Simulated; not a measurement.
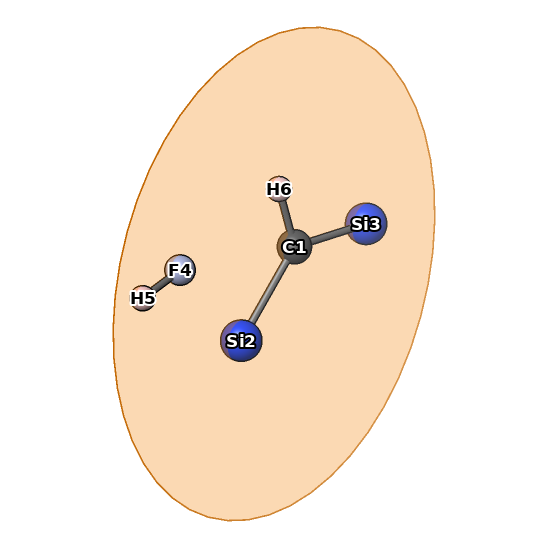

A disc through the centre of mass is drawn in. Distant atoms are faded towards the background colour. Charge +1, singlet. Computed geometry: PBE-D4/def2-SVP optimisation. No frequency run is at hand to confirm it as a minimum.

Is the plane of the disc a mirror plane of the structure?

Yes. The reflection leaves C1, Si2, Si3, F4, H5, H6 in place. The point group is Cs.

The calculation behind this (6 atoms in its input) took 28 s on 2 threads of Arm Neoverse V2. The host was shared with other jobs. The program was a development build.
